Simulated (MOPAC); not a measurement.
# CH6FNOSi (SMILES NC[SiH](O)F) at 6 levels

Aim: a comparison of 6 runs (AM1, MNDO, PM3, PM6, PM6-D3H4, PM7) of CH6FNOSi. 

The results are computed with MOPAC 23.2.5.

## (1) Starting point

CH6FNOSi: 11 atoms, total charge 0, spin state singlet. SMILES: `NC[SiH](O)F`. The shape is that of a GFN2-xTB optimisation. This is one conformer, not always the lowest.

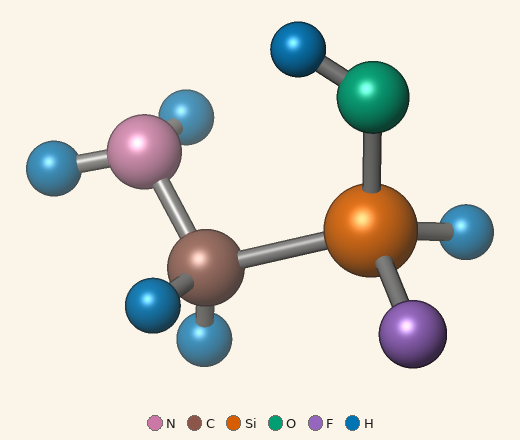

Viewed from a chosen angle; nitrogen pink, carbon brown, silicon orange, oxygen teal, fluorine purple, hydrogen blue.

## (2) Energy and gradient at AM1 (run 1)

The input, calc.mop:

```
AM1 DISP GRADIENTS BONDS 1SCF AUX(PRECISION=6) THREADS=1
gradient of CH6FNOSi

N -0.165670 1 0.567910 1 1.397900 1
C -0.843130 1 0.249960 1 0.135850 1
Si 0.451030 1 -0.357170 1 -1.120230 1
O 1.592170 1 -1.211270 1 -0.366180 1
F -0.281360 1 -1.344020 1 -2.161980 1
H 0.445380 1 1.366590 1 1.265030 1
H -0.844660 1 0.827620 1 2.106840 1
H -1.552900 1 -0.554010 1 0.346750 1
H -1.433880 1 1.091280 1 -0.250620 1
H 1.074150 1 0.665310 1 -1.937990 1
H 1.558880 1 -1.302190 1 0.584620 1
```

Started as:

```
$ mopac calc.mop
```

calc.out:

```text
MOPAC v23.2.5
AM1 CALCULATION RESULTS
[...]
           Empirical Formula: C H6 N O Si F  =    11 atoms
      MOLECULAR POINT GROUP   :   C1
[...]
     SCF FIELD WAS ACHIEVED
[...]
                              SUM =       -163.61679 KCAL/MOL = FINAL HEAT OF FORMATION
          TOTAL ENERGY            =      -1310.05792 EV
          ELECTRONIC ENERGY       =      -3724.43588 EV
          CORE-CORE REPULSION     =       2414.37796 EV
          COSMO AREA              =        120.70 SQUARE ANGSTROMS
          COSMO VOLUME            =        110.21 CUBIC ANGSTROMS
          GRADIENT NORM           =        184.30232          =       55.56924 PER ATOM
          IONIZATION POTENTIAL    =         10.199287 EV
          HOMO LUMO ENERGIES (EV) =        -10.199  1.162
          NO. OF FILLED LEVELS    =         16
          MOLECULAR WEIGHT        =         95.1484         POINT GROUP:  C1
[...]
 DIPOLE           X         Y         Z       TOTAL
 POINT-CHG.     0.182     1.446     0.916     1.722
 HYBRID        -1.266     0.971     0.801     1.785
 SUM           -1.084     2.417     1.717     3.157
[...]
 * JOB ENDED NORMALLY *
[...]
```

It took 0.04 s on 1 thread of Intel Xeon Platinum 8488C (Sapphire Rapids), shared host.

## (3) Energy and gradient at MNDO (run 2)

The input, ch6fnosi.mop:

```
MNDO 1SCF BONDS DISP GRADIENTS AUX(PRECISION=6) THREADS=1
CH6FNOSi

N -0.165670 1 0.567910 1 1.397900 1
C -0.843130 1 0.249960 1 0.135850 1
Si 0.451030 1 -0.357170 1 -1.120230 1
O 1.592170 1 -1.211270 1 -0.366180 1
F -0.281360 1 -1.344020 1 -2.161980 1
H 0.445380 1 1.366590 1 1.265030 1
H -0.844660 1 0.827620 1 2.106840 1
H -1.552900 1 -0.554010 1 0.346750 1
H -1.433880 1 1.091280 1 -0.250620 1
H 1.074150 1 0.665310 1 -1.937990 1
H 1.558880 1 -1.302190 1 0.584620 1
```

Started as:

```
$ mopac ch6fnosi.mop
```

ch6fnosi.out:

```text
MOPAC v23.2.5
MNDO CALCULATION RESULTS
[...]
           Empirical Formula: C H6 N O Si F  =    11 atoms
      MOLECULAR POINT GROUP   :   C1
[...]
     SCF FIELD WAS ACHIEVED
[...]
                              SUM =       -180.26793 KCAL/MOL = FINAL HEAT OF FORMATION
          TOTAL ENERGY            =      -1313.68221 EV
          ELECTRONIC ENERGY       =      -3732.03248 EV
          CORE-CORE REPULSION     =       2418.35027 EV
          COSMO AREA              =        120.70 SQUARE ANGSTROMS
          COSMO VOLUME            =        110.21 CUBIC ANGSTROMS
          GRADIENT NORM           =        107.87433          =       32.52533 PER ATOM
          IONIZATION POTENTIAL    =         10.730836 EV
          HOMO LUMO ENERGIES (EV) =        -10.731  1.692
          NO. OF FILLED LEVELS    =         16
          MOLECULAR WEIGHT        =         95.1484         POINT GROUP:  C1
[...]
 DIPOLE           X         Y         Z       TOTAL
 POINT-CHG.     0.313     1.769     0.928     2.022
 HYBRID        -1.180     0.902     0.760     1.669
 SUM           -0.867     2.671     1.688     3.277
[...]
 * JOB ENDED NORMALLY *
[...]
```

Wall time 0.04 s (1 thread of Intel Xeon Platinum 8488C (Sapphire Rapids), shared host).

Runs 3 to 5 aren't shown in full; the table further down has their settings and results.

## (4) Energy and gradient at PM7 (run 6)

The input, job.mop:

```
PM7 1SCF DISP GRADIENTS BONDS AUX(PRECISION=9) THREADS=1
CH6FNOSi, PM7

N -0.165670 1 0.567910 1 1.397900 1
C -0.843130 1 0.249960 1 0.135850 1
Si 0.451030 1 -0.357170 1 -1.120230 1
O 1.592170 1 -1.211270 1 -0.366180 1
F -0.281360 1 -1.344020 1 -2.161980 1
H 0.445380 1 1.366590 1 1.265030 1
H -0.844660 1 0.827620 1 2.106840 1
H -1.552900 1 -0.554010 1 0.346750 1
H -1.433880 1 1.091280 1 -0.250620 1
H 1.074150 1 0.665310 1 -1.937990 1
H 1.558880 1 -1.302190 1 0.584620 1
```

Started as:

```
$ mopac job.mop
```

job.out:

```text
MOPAC v23.2.5
PM7 CALCULATION RESULTS
[...]
           Empirical Formula: C H6 N O Si F  =    11 atoms
      MOLECULAR POINT GROUP   :   C1
[...]
     SCF FIELD WAS ACHIEVED
[...]
                              SUM =       -171.83740 KCAL/MOL = FINAL HEAT OF FORMATION
          TOTAL ENERGY            =      -1255.80568 EV
          ELECTRONIC ENERGY       =      -3645.66263 EV
          CORE-CORE REPULSION     =       2389.85694 EV
          COSMO AREA              =        120.70 SQUARE ANGSTROMS
          COSMO VOLUME            =        110.21 CUBIC ANGSTROMS
          GRADIENT NORM           =         69.84415          =       21.05880 PER ATOM
          IONIZATION POTENTIAL    =         10.087439 EV
          HOMO LUMO ENERGIES (EV) =        -10.087  0.540
          NO. OF FILLED LEVELS    =         16
          MOLECULAR WEIGHT        =         95.1484         POINT GROUP:  C1
[...]
 DIPOLE           X         Y         Z       TOTAL
 POINT-CHG.    -0.924     3.705     1.709     4.184
 HYBRID        -0.703    -0.326     0.473     0.908
 SUM           -1.626     3.379     2.183     4.339
[...]
 * JOB ENDED NORMALLY *
[...]
```

It took 0.04 s on 1 thread of Intel Xeon Platinum 8488C (Sapphire Rapids), shared host.

## (5) The series

```tsv
run	level	heat of formation (kcal/mol)	dipole moment (D)	HOMO energy (eV)	LUMO energy (eV)	wall time
1	AM1	-163.62	3.16	-10.20	1.16	0.04 s
2	MNDO	-180.27	3.28	-10.73	1.69	0.04 s
3	PM3	-166.72	2.97	-9.32	0.74	0.04 s
4	PM6	-166.98	3.39	-9.50	0.48	0.04 s
5	PM6-D3H4	-162.38	3.39	-9.50	0.48	0.04 s
6	PM7	-171.84	4.34	-10.09	0.54	0.04 s
```

## (6) Outcome

| quantity | value |
| --- | --- |
| run 6: total energy | -46.15001 Eh |
| run 6: dipole moment | 4.34 D |
| run 6: HOMO energy | -10.09 eV |
| run 6: LUMO energy | 0.54 eV |
| run 6: HOMO–LUMO gap | 10.63 eV |
| run 6: dispersion energy | -1.99 kJ/mol |
| run 6: heat of formation at this unrelaxed shape | -171.8 kcal/mol |
| run 6: largest force on an atom | 1.636 eV/Å |

The dipole moment runs from 2.97 D (PM3) to 4.34 D (PM7). The HOMO–LUMO gap runs from 9.97 eV (PM6) to 12.42 eV (MNDO). All runs together took 0.24 s, the longest 0.04 s.
